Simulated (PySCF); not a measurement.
EPR calculation, with input and output: CH7Ge2O

CH7Ge2O, multiplicity 2, computed with UKS B3LYP, def2-TZVP-core on Ge, pcH-1 on C H O, non-relativistic, mean-field spin-orbit, GIAO (PySCF 2.14.0).

It belongs to a series of runs on one base structure; here: H removed from Ge.

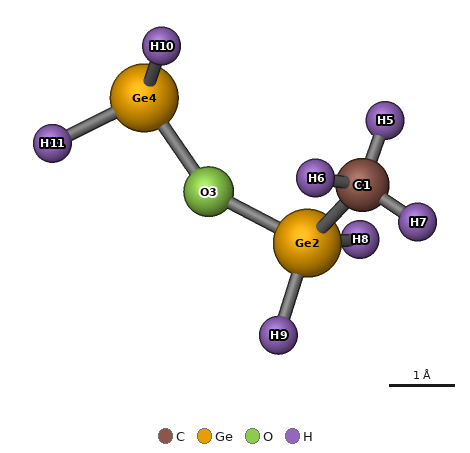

**Figure 1.** The structure (ball-and-stick view, seen at a tilt; atoms are numbered from 1 in the order of the input). Sticks mark near contacts. Bond lengths as drawn: C–Ge 1.97 Å, C–H 1.09 Å, Ge–H 1.51 to 1.62 Å and Ge–O 1.75 to 1.76 Å.

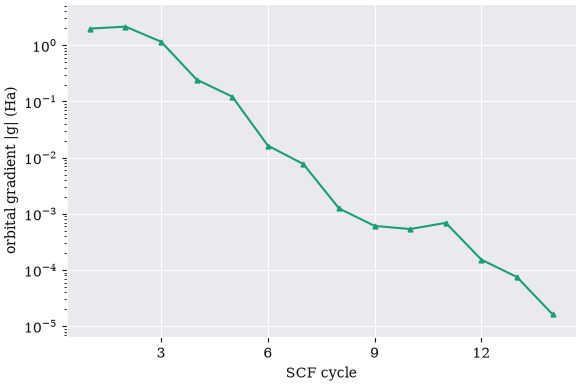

**Figure 2.** Convergence of the self-consistent field: orbital gradient |g| against the SCF cycle. All cycles printed in the log are drawn one after another.

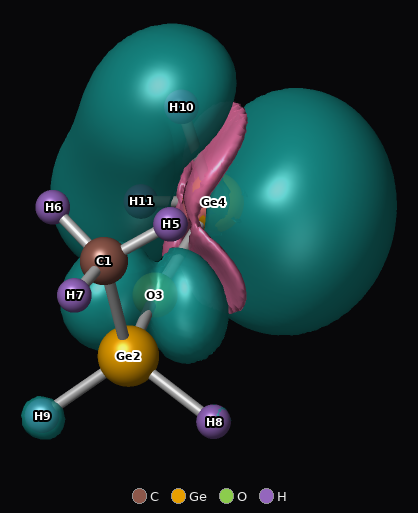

**Figure 3.** Isosurfaces of the spin density at +0.004 (teal) and −0.004 e/Å³ (pink), seen at an oblique angle. The unpaired spin (1 electron) lies mostly on Ge4 (about 0.7), O3 (about 0.1), H11 (about 0.1) and H10 (about 0.1), in electrons by Hirshfeld's partition.

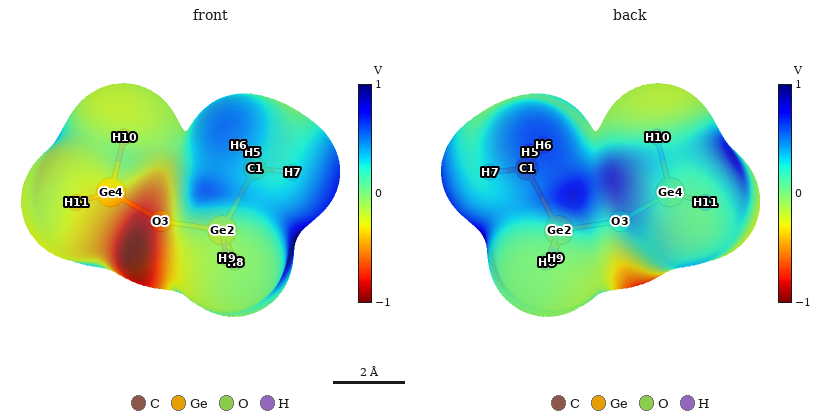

**Figure 4.** The molecular electrostatic potential painted on the density surface at 0.001 e/bohr³, seen face on and from behind; the colour scale runs from red (negative) to blue (positive).

The input and output of the run follow.

Input
```
{"job": {"kind": "epr", "basis": "pcH-1"}, "charge": 0, "multiplicity": 2}
C      1.726008    -0.031030    -0.054340
Ge     0.128094    -1.153878    -0.287132
O     -1.299020    -0.190709     0.022844
Ge    -2.236394     1.294262    -0.126890
H      1.796345     0.703479    -0.854073
H      1.664214     0.499890     0.893289
H      2.631326    -0.631108    -0.056750
H     -0.040955    -1.709449    -1.683527
H     -0.024192    -2.263542     0.721919
H     -1.185281     2.414558     0.375183
H     -3.154721     1.070197     1.163236
```

The first line tells a small driver script what to run in PySCF; the rest is the geometry in Å.

Launch command:
```bash
OMP_NUM_THREADS=1 python <driver script> task.json out
```

Log
```
UKS, coarse grid
  cycle   1  E = -4271.38780465  |g| = 1.98e+00
  cycle   2  E = -4270.06403057  |g| = 2.15e+00
  cycle   3  E = -4271.18879219  |g| = 1.16e+00
  cycle   4  E = -4271.66283802  |g| = 2.45e-01
  cycle   5  E = -4271.67034877  |g| = 1.22e-01
  cycle   6  E = -4271.67489922  |g| = 1.64e-02
  cycle   7  E = -4271.67500497  |g| = 7.68e-03
  cycle   8  E = -4271.67503374  |g| = 1.25e-03
  cycle   9  E = -4271.67503287  |g| = 6.10e-04
UKS, final grid
  cycle   1  E = -4271.67500772  |g| = 5.37e-04
  cycle   2  E = -4271.67500767  |g| = 6.92e-04
  cycle   3  E = -4271.67500779  |g| = 1.53e-04
  cycle   4  E = -4271.67500780  |g| = 7.51e-05
  cycle   5  E = -4271.67500780  |g| = 1.63e-05
E = -4271.67500780 Eh   <S^2> = 0.7528 (exact 0.7500)
g shifts (ppm)      1          2          3
  rmc          -173       -173       -173
  gc              8         -4         15
  oz_so       -3579        183      14729
  total       -3744          8      14572
hyperfine (MHz)  atom isotope    a_iso     a_fc   dipolar eigenvalues
    0   13C      -0.24      -0.24     -0.31     -0.18      0.49
    1  73Ge       2.25       2.28     -0.17      0.05      0.12
    2   17O     -21.25     -20.23    -49.62     24.29     25.33
    3  73Ge    -284.07    -286.73    -52.42     25.21     27.21
    4    1H      -0.10      -0.11     -0.91     -0.83      1.74
    5    1H      -0.13      -0.14     -1.02     -0.81      1.83
    6    1H      -0.11      -0.12     -0.55     -0.47      1.02
    7    1H       6.36       6.36     -1.38     -1.13      2.51
    8    1H       8.68       8.68     -1.20     -1.11      2.31
    9    1H     204.35     204.31     -4.55     -0.81      5.36
   10    1H     212.15     212.11     -4.51     -1.15      5.66
```

Results in brief

| quantity | value |
| --- | --- |
| outcome | converged |
| total energy | −4271.675008 hartree |
| ⟨S²⟩ | 0.753 |
| isotropic g | 2.0059 |
| hardware | 1 CPU thread, shared host |
| wall time | 3.8 min |
| peak memory | 1.4 GiB |

Hardware used: one thread of Arm Neoverse V1. The machine was shared with other jobs.
